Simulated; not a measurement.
# W(100) with 4 layers of random W-Ru, 2x2: scattering by chemical disorder, part 2 of 2

Wanted: resistance against the alloy's length, first W(100) with 4 layers of random W-Ru, 2x2.

unnamed code; plane-wave DFT, PBE, PAW files; ballistic transport by layer matching (Landauer), zero bias; PAW set soft_1.

So far. Step 2 (With 4 alloy layers): Over the solved energies the transmission per spin lies between 3.77 and 3.85, out of 5.41 channels of the lead on average (up to 5.66).

### 3. With 8 alloy layers

System of this step: W(100) with 8 layers of random W-Ru, 2x2. The cell holds 72 atoms: 68 W and 4 Ru. Its edges and angles: a = 6.330 Å, b = 6.330 Å, c = 28.483 Å, α = 90.0°, β = 90.0°, γ = 90.0°. It derives from W. Regions: lead, 40 atoms (40 W); scattering region, 32 atoms (28 W and 4 Ru). The structure is stacked along c, and the current runs across the ab planes.

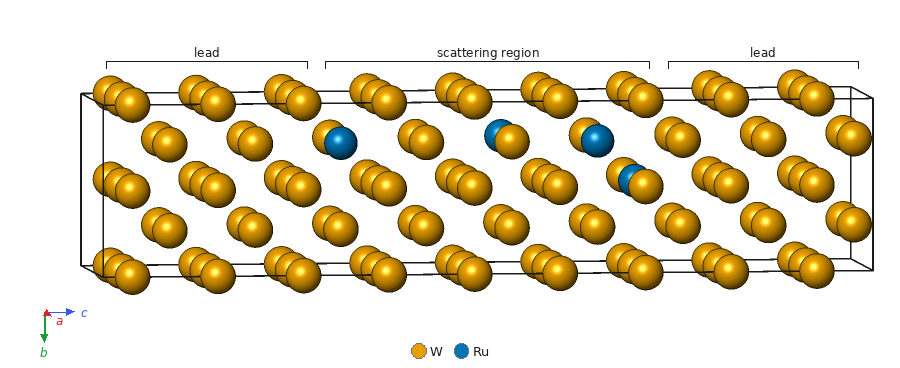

The cell of this step (tungsten orange, ruthenium blue). Some periodic images of atoms are drawn too.

Input file input.yaml:

```yaml
crystal:
  lattice:
    - [6.3296, 0.0, 0.0]
    - [0.0, 6.3296, 0.0]
    - [0.0, 0.0, 28.4832]
  atoms:
    - { symbol: W, position: [0.0, 0.0, 0.0277777778] }
    - { symbol: W, position: [0.0, 0.5, 0.0277777778] }
    - { symbol: W, position: [0.5, 0.0, 0.0277777778] }
    - { symbol: W, position: [0.5, 0.5, 0.0277777778] }
    - { symbol: W, position: [0.25, 0.25, 0.0833333333] }
    - { symbol: W, position: [0.25, 0.75, 0.0833333333] }
    - { symbol: W, position: [0.75, 0.25, 0.0833333333] }
    - { symbol: W, position: [0.75, 0.75, 0.0833333333] }
    - { symbol: W, position: [0.0, 0.0, 0.1388888889] }
    - { symbol: W, position: [0.0, 0.5, 0.1388888889] }
    - { symbol: W, position: [0.5, 0.0, 0.1388888889] }
    - { symbol: W, position: [0.5, 0.5, 0.1388888889] }
    - { symbol: W, position: [0.25, 0.25, 0.1944444444] }
    - { symbol: W, position: [0.25, 0.75, 0.1944444444] }
    - { symbol: W, position: [0.75, 0.25, 0.1944444444] }
    - { symbol: W, position: [0.75, 0.75, 0.1944444444] }
    - { symbol: W, position: [0.0, 0.0, 0.25] }
    - { symbol: W, position: [0.0, 0.5, 0.25] }
    - { symbol: W, position: [0.5, 0.0, 0.25] }
    - { symbol: W, position: [0.5, 0.5, 0.25] }
    - { symbol: W, position: [0.25, 0.25, 0.3055555556] }
    - { symbol: W, position: [0.25, 0.75, 0.3055555556] }
    - { symbol: Ru, position: [0.75, 0.25, 0.3055555556] }
    - { symbol: W, position: [0.75, 0.75, 0.3055555556] }
    - { symbol: W, position: [0.0, 0.0, 0.3611111111] }
    - { symbol: W, position: [0.0, 0.5, 0.3611111111] }
    - { symbol: W, position: [0.5, 0.0, 0.3611111111] }
    - { symbol: W, position: [0.5, 0.5, 0.3611111111] }
    - { symbol: W, position: [0.25, 0.25, 0.4166666667] }
    - { symbol: W, position: [0.25, 0.75, 0.4166666667] }
    - { symbol: W, position: [0.75, 0.25, 0.4166666667] }
    - { symbol: W, position: [0.75, 0.75, 0.4166666667] }
    - { symbol: W, position: [0.0, 0.0, 0.4722222222] }
    - { symbol: W, position: [0.0, 0.5, 0.4722222222] }
    - { symbol: W, position: [0.5, 0.0, 0.4722222222] }
    - { symbol: W, position: [0.5, 0.5, 0.4722222222] }
    - { symbol: Ru, position: [0.25, 0.25, 0.5277777778] }
    - { symbol: W, position: [0.25, 0.75, 0.5277777778] }
    - { symbol: W, position: [0.75, 0.25, 0.5277777778] }
    - { symbol: W, position: [0.75, 0.75, 0.5277777778] }
    - { symbol: W, position: [0.0, 0.0, 0.5833333333] }
    - { symbol: W, position: [0.0, 0.5, 0.5833333333] }
    - { symbol: W, position: [0.5, 0.0, 0.5833333333] }
    - { symbol: W, position: [0.5, 0.5, 0.5833333333] }
    - { symbol: W, position: [0.25, 0.25, 0.6388888889] }
    - { symbol: W, position: [0.25, 0.75, 0.6388888889] }
    - { symbol: Ru, position: [0.75, 0.25, 0.6388888889] }
    - { symbol: W, position: [0.75, 0.75, 0.6388888889] }
    - { symbol: W, position: [0.0, 0.0, 0.6944444444] }
    - { symbol: W, position: [0.0, 0.5, 0.6944444444] }
    - { symbol: W, position: [0.5, 0.0, 0.6944444444] }
    - { symbol: Ru, position: [0.5, 0.5, 0.6944444444] }
    - { symbol: W, position: [0.25, 0.25, 0.75] }
    - { symbol: W, position: [0.25, 0.75, 0.75] }
    - { symbol: W, position: [0.75, 0.25, 0.75] }
    - { symbol: W, position: [0.75, 0.75, 0.75] }
    - { symbol: W, position: [0.0, 0.0, 0.8055555556] }
    - { symbol: W, position: [0.0, 0.5, 0.8055555556] }
    - { symbol: W, position: [0.5, 0.0, 0.8055555556] }
    - { symbol: W, position: [0.5, 0.5, 0.8055555556] }
    - { symbol: W, position: [0.25, 0.25, 0.8611111111] }
    - { symbol: W, position: [0.25, 0.75, 0.8611111111] }
    - { symbol: W, position: [0.75, 0.25, 0.8611111111] }
    - { symbol: W, position: [0.75, 0.75, 0.8611111111] }
    - { symbol: W, position: [0.0, 0.0, 0.9166666667] }
    - { symbol: W, position: [0.0, 0.5, 0.9166666667] }
    - { symbol: W, position: [0.5, 0.0, 0.9166666667] }
    - { symbol: W, position: [0.5, 0.5, 0.9166666667] }
    - { symbol: W, position: [0.25, 0.25, 0.9722222222] }
    - { symbol: W, position: [0.25, 0.75, 0.9722222222] }
    - { symbol: W, position: [0.75, 0.25, 0.9722222222] }
    - { symbol: W, position: [0.75, 0.75, 0.9722222222] }
kpoints:
  mp_grid: { grid: [4, 4, 1] }
hamiltonian:
  xc: pbe
  pseudopotentials: { kind: paw, paw: { folder: soft_1 } }
scf:
  occupations: { method: fermi_dirac, width: 0.1 }
output:
  transmission: { leads: [[0, 4]], kmesh: [8, 8], e_range: [-0.05, 0.05], de: 0.05 }
  write_potential: true
  write_density: true
  volumetric_format: npy
```

Run with:

```sh
$ dft run input.yaml --threads 4 --pin off --max-ram 15360MiB --backend cpu --events-out ev --progress --plain --runs-dir out
```

Numbers of over 12 decimals in the logs are rounded to 6 here.

Output:

```text
[...]
Crystal: 72 atoms, lattice volume = 1141.146 Å³
Basis set: ecut = 420 eV, 22299 PW (Γ)
Bands: 610, of which v1, the nominal top of the filled ones, is band 508 counted from 1 (507 counted from 0)
Symmetry: 1 space group operations
[...]
k-points: 10 of 16 (time reversal used)
[...]
SCF iter   1: F=—  HF=-729783.808485 eV  |F-HF|=—  |Δ(HF+E_count)|=         —  Δρ=7.29e-2  dr2=1.86e3  ethr=3.10e-3  ⟨swp⟩=4.8  Hψ=22678  notcnv=0
[...]
SCF iter  11: F=-729755.162191 eV  HF=-729755.162191 eV  |F-HF|=5.36e-9  |Δ(HF+E_count)|=   7.68e-9  Δρ=3.05e-7  dr2=5.07e-9  ethr=9.84e-12  ⟨swp⟩=6.9  Hψ=13073  notcnv=0
SCF 1 converged in 11 iterations: F = -729755.162191 eV  dr2 = 5.07e-9
[...]
transmission: 156 of 1496 steps passed
transmission: 306 of 1496 steps passed
[...]
transmission: 1496 of 1496 steps passed
SCF converged after 11 iterations
Free energy (F): -729755.162191 eV
[...]
Internal energy: -729753.626877 eV  (E = F + TS)
E sigma→0 (E₀):  -729754.394534 eV
Entropy (-TS):   -1.535314 eV (-21.324 meV/atom)
Fermi energy:    22.284467 eV
[...]
--- Band table (eV; the first three rows and the last of 10) ---
  k-point 0: bands = [... 504 lower, 22.1609, 22.1786, 22.1846, 22.2110, 22.3972, 22.4593, 22.4709, 22.4740, ... 98 higher]
  k-point 1: bands = [... 504 lower, 22.1165, 22.1298, 22.1496, 22.1714, 22.2050, 22.2332, 22.2473, 22.2679, ... 98 higher]
  k-point 2: bands = [... 504 lower, 22.2107, 22.2339, 22.2765, 22.3299, 22.3412, 22.3572, 22.4025, 22.4383, ... 98 higher]
  k-point 9: bands = [... 504 lower, 22.1660, 22.2099, 22.2954, 22.3325, 22.4761, 22.6211, 22.8283, 22.8300, ... 98 higher]
--- Transmission ---
  basis      : 349 plane waves across, 44 finite elements along
  points     : 34, standing for a mesh of 8 x 8
[...]
channels       : 5.031250e0 a spin
[...]
slowest decay  : 0.0398 /Å at (0.5000, 0.5000)
  junction   : crystal 0 to crystal 0, 0.70 to 27.60 Å
    transmission   : 3.208073e0 a spin
[...]
```

Wall time 25 min (4 threads of Arm Neoverse V1, shared host); peak memory 8 GiB; 85 min of CPU time.

Numbers from this step:

| Property | Result |
| --- | --- |
| free energy | -729755.1622 eV |
| energy at zero smearing | -729754.3945 eV |
| Fermi energy | 22.28 eV |
| transmission per spin nearest the Fermi level | 3.208 |
| open channels per spin nearest the Fermi level | 5.031 |
| step of the lead's potential | 15.8 meV |

Per spin. The transmission, zone mean by energy, zero at the Fermi level:

```tsv
energy (eV)	transmission, zone mean
-0.0500	3.22
0.0000	3.21
0.0500	3.35
```

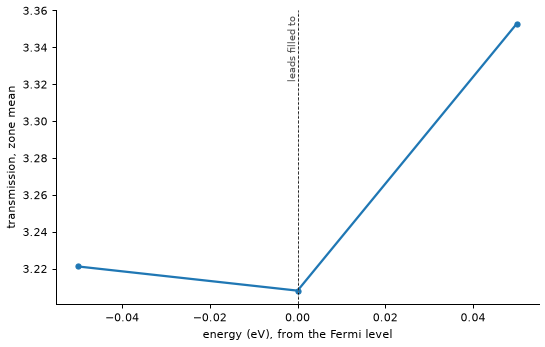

Transmission, zone mean against energy.

Over the solved energies the transmission per spin lies between 3.21 and 3.35, out of 5.11 channels of the lead on average (up to 5.66).

### 4. With 12 alloy layers

System of this step: W(100) with 12 layers of random W-Ru, 2x2. The cell holds 88 atoms: 82 W and 6 Ru. Cell: a = 6.330 Å, b = 6.330 Å, c = 34.813 Å, α = 90.0°, β = 90.0°, γ = 90.0°. It derives from W. Regions: lead, 40 atoms (40 W); scattering region, 48 atoms (42 W and 6 Ru). The structure is stacked along c, and the current runs across the ab planes.

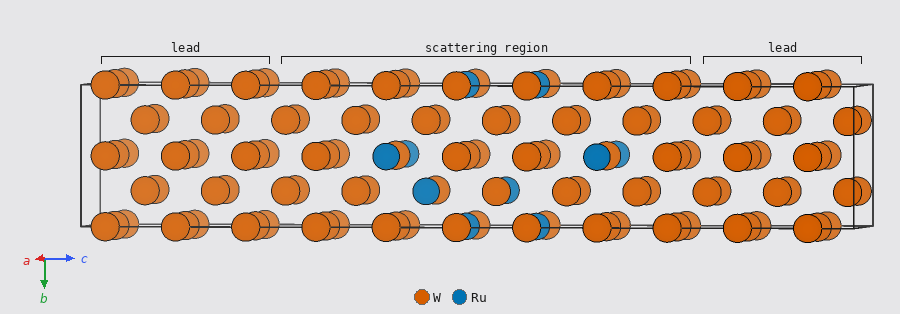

The cell of this step (tungsten orange, ruthenium blue). Some periodic images of atoms are drawn too.

Input file input.yaml:

```yaml
crystal:
  lattice:
    - [6.3296, 0.0, 0.0]
    - [0.0, 6.3296, 0.0]
    - [0.0, 0.0, 34.8128]
  atoms:
    - { symbol: W, position: [0.0, 0.0, 0.0227272727] }
    - { symbol: W, position: [0.0, 0.5, 0.0227272727] }
    - { symbol: W, position: [0.5, 0.0, 0.0227272727] }
    - { symbol: W, position: [0.5, 0.5, 0.0227272727] }
    - { symbol: W, position: [0.25, 0.25, 0.0681818182] }
    - { symbol: W, position: [0.25, 0.75, 0.0681818182] }
    - { symbol: W, position: [0.75, 0.25, 0.0681818182] }
    - { symbol: W, position: [0.75, 0.75, 0.0681818182] }
    - { symbol: W, position: [0.0, 0.0, 0.1136363636] }
    - { symbol: W, position: [0.0, 0.5, 0.1136363636] }
    - { symbol: W, position: [0.5, 0.0, 0.1136363636] }
    - { symbol: W, position: [0.5, 0.5, 0.1136363636] }
    - { symbol: W, position: [0.25, 0.25, 0.1590909091] }
    - { symbol: W, position: [0.25, 0.75, 0.1590909091] }
    - { symbol: W, position: [0.75, 0.25, 0.1590909091] }
    - { symbol: W, position: [0.75, 0.75, 0.1590909091] }
    - { symbol: W, position: [0.0, 0.0, 0.2045454545] }
    - { symbol: W, position: [0.0, 0.5, 0.2045454545] }
    - { symbol: W, position: [0.5, 0.0, 0.2045454545] }
    - { symbol: W, position: [0.5, 0.5, 0.2045454545] }
    - { symbol: W, position: [0.25, 0.25, 0.25] }
    - { symbol: W, position: [0.25, 0.75, 0.25] }
    - { symbol: W, position: [0.75, 0.25, 0.25] }
    - { symbol: W, position: [0.75, 0.75, 0.25] }
    - { symbol: W, position: [0.0, 0.0, 0.2954545455] }
    - { symbol: W, position: [0.0, 0.5, 0.2954545455] }
    - { symbol: W, position: [0.5, 0.0, 0.2954545455] }
    - { symbol: W, position: [0.5, 0.5, 0.2954545455] }
    - { symbol: W, position: [0.25, 0.25, 0.3409090909] }
    - { symbol: W, position: [0.25, 0.75, 0.3409090909] }
    - { symbol: W, position: [0.75, 0.25, 0.3409090909] }
    - { symbol: W, position: [0.75, 0.75, 0.3409090909] }
    - { symbol: W, position: [0.0, 0.0, 0.3863636364] }
    - { symbol: Ru, position: [0.0, 0.5, 0.3863636364] }
    - { symbol: W, position: [0.5, 0.0, 0.3863636364] }
    - { symbol: W, position: [0.5, 0.5, 0.3863636364] }
    - { symbol: W, position: [0.25, 0.25, 0.4318181818] }
    - { symbol: W, position: [0.25, 0.75, 0.4318181818] }
    - { symbol: W, position: [0.75, 0.25, 0.4318181818] }
    - { symbol: Ru, position: [0.75, 0.75, 0.4318181818] }
    - { symbol: W, position: [0.0, 0.0, 0.4772727273] }
    - { symbol: W, position: [0.0, 0.5, 0.4772727273] }
    - { symbol: Ru, position: [0.5, 0.0, 0.4772727273] }
    - { symbol: W, position: [0.5, 0.5, 0.4772727273] }
    - { symbol: W, position: [0.25, 0.25, 0.5227272727] }
    - { symbol: Ru, position: [0.25, 0.75, 0.5227272727] }
    - { symbol: W, position: [0.75, 0.25, 0.5227272727] }
    - { symbol: W, position: [0.75, 0.75, 0.5227272727] }
    - { symbol: W, position: [0.0, 0.0, 0.5681818182] }
    - { symbol: W, position: [0.0, 0.5, 0.5681818182] }
    - { symbol: Ru, position: [0.5, 0.0, 0.5681818182] }
    - { symbol: W, position: [0.5, 0.5, 0.5681818182] }
    - { symbol: W, position: [0.25, 0.25, 0.6136363636] }
    - { symbol: W, position: [0.25, 0.75, 0.6136363636] }
    - { symbol: W, position: [0.75, 0.25, 0.6136363636] }
    - { symbol: W, position: [0.75, 0.75, 0.6136363636] }
    - { symbol: W, position: [0.0, 0.0, 0.6590909091] }
    - { symbol: Ru, position: [0.0, 0.5, 0.6590909091] }
    - { symbol: W, position: [0.5, 0.0, 0.6590909091] }
    - { symbol: W, position: [0.5, 0.5, 0.6590909091] }
    - { symbol: W, position: [0.25, 0.25, 0.7045454545] }
    - { symbol: W, position: [0.25, 0.75, 0.7045454545] }
    - { symbol: W, position: [0.75, 0.25, 0.7045454545] }
    - { symbol: W, position: [0.75, 0.75, 0.7045454545] }
    - { symbol: W, position: [0.0, 0.0, 0.75] }
    - { symbol: W, position: [0.0, 0.5, 0.75] }
    - { symbol: W, position: [0.5, 0.0, 0.75] }
    - { symbol: W, position: [0.5, 0.5, 0.75] }
    - { symbol: W, position: [0.25, 0.25, 0.7954545455] }
    - { symbol: W, position: [0.25, 0.75, 0.7954545455] }
    - { symbol: W, position: [0.75, 0.25, 0.7954545455] }
    - { symbol: W, position: [0.75, 0.75, 0.7954545455] }
    - { symbol: W, position: [0.0, 0.0, 0.8409090909] }
    - { symbol: W, position: [0.0, 0.5, 0.8409090909] }
    - { symbol: W, position: [0.5, 0.0, 0.8409090909] }
    - { symbol: W, position: [0.5, 0.5, 0.8409090909] }
    - { symbol: W, position: [0.25, 0.25, 0.8863636364] }
    - { symbol: W, position: [0.25, 0.75, 0.8863636364] }
    - { symbol: W, position: [0.75, 0.25, 0.8863636364] }
    - { symbol: W, position: [0.75, 0.75, 0.8863636364] }
    - { symbol: W, position: [0.0, 0.0, 0.9318181818] }
    - { symbol: W, position: [0.0, 0.5, 0.9318181818] }
    - { symbol: W, position: [0.5, 0.0, 0.9318181818] }
    - { symbol: W, position: [0.5, 0.5, 0.9318181818] }
    - { symbol: W, position: [0.25, 0.25, 0.9772727273] }
    - { symbol: W, position: [0.25, 0.75, 0.9772727273] }
    - { symbol: W, position: [0.75, 0.25, 0.9772727273] }
    - { symbol: W, position: [0.75, 0.75, 0.9772727273] }
kpoints:
  mp_grid: { grid: [4, 4, 1] }
hamiltonian:
  xc: pbe
  pseudopotentials: { kind: paw, paw: { folder: soft_1 } }
scf:
  occupations: { method: fermi_dirac, width: 0.1 }
output:
  transmission: { leads: [[0, 4]], kmesh: [8, 8], e_range: [-0.05, 0.05], de: 0.05 }
  write_potential: true
  write_density: true
  volumetric_format: npy
```

Output:

```text
[...]
Crystal: 88 atoms, lattice volume = 1394.734 Å³
Basis set: ecut = 420 eV, 27305 PW (Γ)
Bands: 747, of which v1, the nominal top of the filled ones, is band 622 counted from 1 (621 counted from 0)
Symmetry: 1 space group operations
[...]
k-points: 10 of 16 (time reversal used)
[...]
SCF iter   1: F=—  HF=-886935.497522 eV  |F-HF|=—  |Δ(HF+E_count)|=         —  Δρ=7.54e-2  dr2=3.02e2  ethr=3.10e-3  ⟨swp⟩=4.6  Hψ=27225  notcnv=0
[...]
SCF iter  10: F=-886914.656812 eV  HF=-886914.656812 eV  |F-HF|=8.80e-8  |Δ(HF+E_count)|=   1.65e-8  Δρ=6.95e-7  dr2=8.93e-8  ethr=8.04e-12  ⟨swp⟩=7.4  Hψ=15346  notcnv=0
SCF 1 converged in 10 iterations: F = -886914.656812 eV  dr2 = 8.93e-8
[...]
transmission: 190 of 1870 steps passed
transmission: 374 of 1870 steps passed
[...]
transmission: 1870 of 1870 steps passed
SCF converged after 10 iterations
Free energy (F): -886914.656812 eV
[...]
Internal energy: -886912.837640 eV  (E = F + TS)
E sigma→0 (E₀):  -886913.747226 eV
Entropy (-TS):   -1.819172 eV (-20.672 meV/atom)
Fermi energy:    22.255541 eV
[...]
--- Band table (eV; the first three rows and the last of 10) ---
  k-point 0: bands = [... 618 lower, 22.0269, 22.1027, 22.1709, 22.2729, 22.3130, 22.4167, 22.4394, 22.4480, ... 121 higher]
  k-point 1: bands = [... 618 lower, 22.1397, 22.1431, 22.1634, 22.1734, 22.1832, 22.2040, 22.2235, 22.2467, ... 121 higher]
  k-point 2: bands = [... 618 lower, 22.1781, 22.2142, 22.2277, 22.2670, 22.3040, 22.3237, 22.3367, 22.3777, ... 121 higher]
  k-point 9: bands = [... 618 lower, 22.1881, 22.2128, 22.2945, 22.4247, 22.4563, 22.5140, 22.6036, 22.6739, ... 121 higher]
--- Transmission ---
  basis      : 349 plane waves across, 55 finite elements along
  points     : 34, standing for a mesh of 8 x 8
[...]
channels       : 5.281250e0 a spin
[...]
slowest decay  : 0.0373 /Å at (0.5000, 0.5000)
  junction   : crystal 0 to crystal 0, 0.88 to 34.11 Å
    transmission   : 3.119475e0 a spin
[...]
```

Elapsed: 32 min, on 4 threads; peak memory 8.5 GiB.

Numbers from this step:

```yaml
free_energy: -886914.6568 eV
energy_at_zero_smearing: -886913.7472 eV
fermi_energy: 22.26 eV
transmission_per_spin_nearest_the_fermi_level: 3.119
open_channels_per_spin_nearest_the_fermi_level: 5.281
step_of_the_lead_s_potential: 2.2 meV
```

Per spin. The transmission, zone mean by energy, zero at the Fermi level:

```tsv
energy (eV)	transmission, zone mean
-0.0500	2.95
0.0000	3.12
0.0500	3.20
```

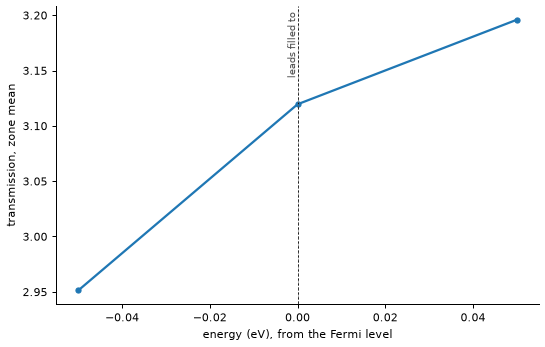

Transmission, zone mean against energy.

Over the solved energies the transmission per spin lies between 2.95 and 3.20, out of 5.24 channels of the lead on average (up to 5.78).

### 5. Resistance against length

This step: plane-wave DFT, PBE, PAW files; ballistic transport by layer matching (Landauer), zero bias; residual resistivity from the slope of the area resistance, atoms on the host's lattice; PAW set soft_1.

This step gave:

```
resistivity           : 22.42 µΩ cm
intercept             : 0.2713 fΩ m²
scatter about the fit : 0.01392 fΩ m²
```

Resistance, by row:

```tsv
run	length (Å)	T	channels N	RA (fΩ m²)
n4	6.33	3.803	5.406	0.4034
n8	12.66	3.261	5.115	0.5748
n12	18.99	3.089	5.24	0.6871
```

The area resistance by length of the alloy:

```tsv
length of the alloy (Å)	area resistance (fΩ m²)
6.33	0.403
12.66	0.575
18.99	0.687
```

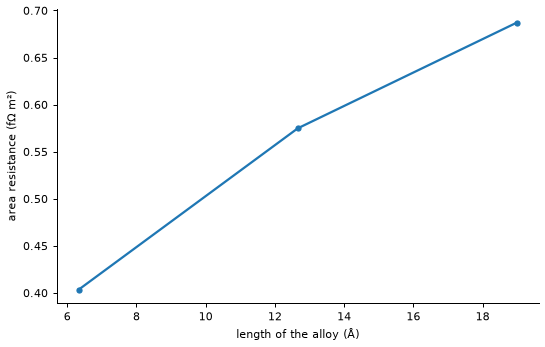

Area resistance, plotted against length of the alloy.

The area resistance goes from 0.40 to 0.69 fΩ m² between 6.3 and 19.0 Å, a slope of 22 µΩ cm.

By hand from the end points: (0.6871 − 0.4034) fΩ m² / (18.99 − 6.33) Å = 22 µΩ cm, since 1 fΩ m² per Å is 1000 µΩ cm.

### 6. What came out

| Property | Result |
| --- | --- |
| resistivity from the slope | 22.4 µΩ cm |
| area resistance over 6.33 Å | 0.403 fΩ m² |
| area resistance over 12.7 Å | 0.575 fΩ m² |
| area resistance over 19.0 Å | 0.687 fΩ m² |

The slope gives 22 µΩ cm. The points scatter by 0.014 fΩ m² about the line, with one random draw a length in a 2x2 cell, so the slope is a rough value. The lead's own channel count moves between the runs (5.41, 5.11 and 5.24), which shifts RA and the slope too. Read with a model of isotropic scattering on a spherical Fermi surface and the lead's 1.0×10¹⁵ S/m², this slope means a mean free path near 34 Å; over these lengths the model's slope is 1.07 times its bulk resistivity, which would be 21 µΩ cm. The draw over the shortest length came out nearly ordered, with 32 symmetry operations, so that point is a poor sample of a random alloy. The atoms sit on the host's lattice, so scattering by size misfit is left out. Spin-orbit coupling is left out, which matters for W.

[Logs are printed without paths, hosts, clocks, repeated set-up lines and the standing remarks that a program may print on its own settings, such as how far it seeks lower states.]

[Hosts, paths, dates, database ids (printed as entryN), source tags and the programs' standing remarks are cut or masked in the printed files.]
